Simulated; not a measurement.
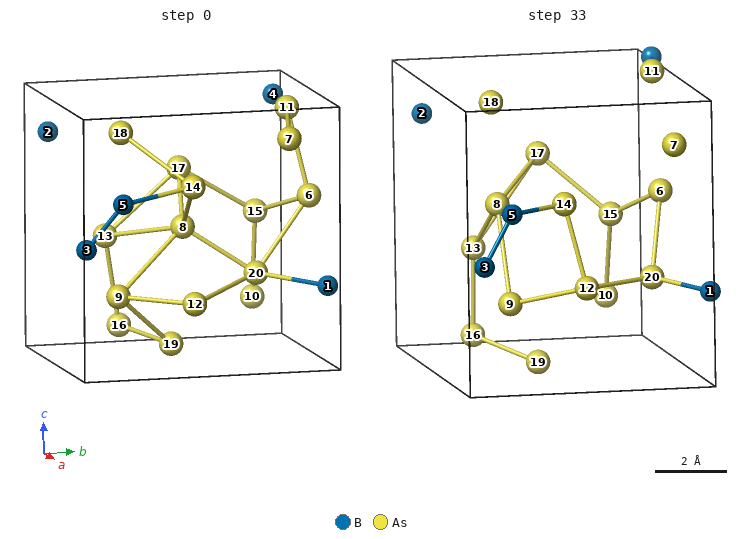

The structure of an amorphous cell of composition BAs3 (coarse preliminary run) before (left) and after (right) a relaxation, at one scale.

The picture is a ball-and-stick view of the cell of the calculation (origin shifted), seen slightly off an axis.

Case: the last frame of the dynamics.

All numbers below come from DFT PBE, scalar-relativistic, plane waves, PAW.

The input:
```yaml
crystal:
  lattice:
    - [7.115002, 0.121684, -0.076226]
    - [0.121684, 7.457979, 0.065573]
    - [-0.076226, 0.065573, 7.560504]
  atoms:
    - { symbol: B, position: [0.9646903829, 0.4482283442, 0.9104449521] }
    - { symbol: B, position: [0.2118118391, 0.5316479672, 0.4355206389] }
    - { symbol: B, position: [0.0633577074, 0.4840148922, 0.1050868347] }
    - { symbol: B, position: [0.3400332973, 0.3813500448, 0.5555131089] }
    - { symbol: B, position: [0.0980279021, 0.6209619361, 0.2768306581] }
    - { symbol: As, position: [0.6582982195, 0.4470378187, 0.2115505376] }
    - { symbol: As, position: [0.9942822654, 0.2945530656, 0.4809474934] }
    - { symbol: As, position: [0.6456263115, 0.955581772, 0.1145288441] }
    - { symbol: As, position: [0.7551505488, 0.6789150133, 0.8760843103] }
    - { symbol: As, position: [0.1724310502, 0.335318716, 0.7644396794] }
    - { symbol: As, position: [0.6305377287, 0.3688623645, 0.5460212971] }
    - { symbol: As, position: [0.9867422261, 0.9236745997, 0.8684740627] }
    - { symbol: As, position: [0.3642953162, 0.7175100138, 0.0519188081] }
    - { symbol: As, position: [0.0191492654, 0.911936731, 0.3191476827] }
    - { symbol: As, position: [0.3026734261, 0.318002093, 0.1094886693] }
    - { symbol: As, position: [0.2586023629, 0.7942301829, 0.6944756249] }
    - { symbol: As, position: [0.361985458, 0.0067290992, 0.2969635593] }
    - { symbol: As, position: [0.8008083406, 0.6804395006, 0.5058991223] }
    - { symbol: As, position: [0.613127943, 0.9159212714, 0.6663370015] }
    - { symbol: As, position: [0.6887607857, 0.2312363929, 0.9320652046] }
  symmetry: { detect: false }
basis:
  ecutwfc: 420
kpoints:
  mp_grid: { grid: [2, 2, 2], shift: [0.5, 0.5, 0.5] }
hamiltonian:
  xc: pbe
scf:
  occupations: { method: gaussian, width: 0.1 }
  lower_state_search: "off"
output:
  forces: true
  stress: true
  eigenvalues: true
relax:
  adjacent_minimum: "off"
  f_tol: 0.04
  max_steps: 70
  cell: { stress_tol: 0.3 }
```

Launched with:
```bash
dft run input.yaml --threads 2 --pin off --max-ram 5120MiB --backend cpu --events-out ev --progress --plain --runs-dir out
```

### Summarise the run.

The run was cut off at its time limit before the relaxation converged, so the last structure is only a point on the way. The atom that moves furthest relative to the cell is As8 (1.71 Å along [−1 −3 1]). Largest moves by element: As 1.71 Å, B 0.97 Å. The drawn cell changes as follows: a 7.116 → 7.271 Å (+2.2 %), b 7.459 → 7.075 Å (−5.2 %), c 7.561 → 8.175 Å (+8.1 %), β 91.2° → 97.7°, γ 88.1° → 81.6°; the volume changes by +2.8 %. Some distances before and after: As8–As20 2.487 → 4.913 Å, As12–As19 3.042 → 4.644 Å, B5–As18 2.790 → 4.290 Å, As19–As20 3.172 → 4.591 Å. New near contacts form, among them: As12–As14 (3.41 → 2.49 Å), As17–As19 (3.33 → 2.52 Å), As6–As8 (3.85 → 2.53 Å), B2–As16 (2.82 → 2.27 Å). Near contacts open, among them: As14–As18 (2.75 → 3.83 Å), As8–As20 (2.49 → 4.91 Å). Among the angles between lasting bonds that change: As8–As13–As16 102.8° → 138.7°, As12–As9–As18 83.9° → 116.3°, B1–As10–B4 143.0° → 114.2°. Over 30 accepted moves (33 points after the start) the energy falls by 316 meV per atom. Largest force component: 1.8 eV/Å at the start, 0.22 eV/Å at the end. Pressure: −1.20 GPa at the start and −0.11 GPa at the end. The line search rejected the trial steps at points 14, 20, 30 of the run, counted from 0.

Limits of the set-up: the periodic images lie only 7.1 Å apart, so the values are limited by the cell's size.

Run time: a run of the PBE cell relaxation behind this (20 atoms in its input) was stopped at its time limit after 15 min of wall time on 2 threads of Arm Neoverse N1, with a peak memory of 0.9 GiB. The host was shared, so the time is rough. The program was a development build.
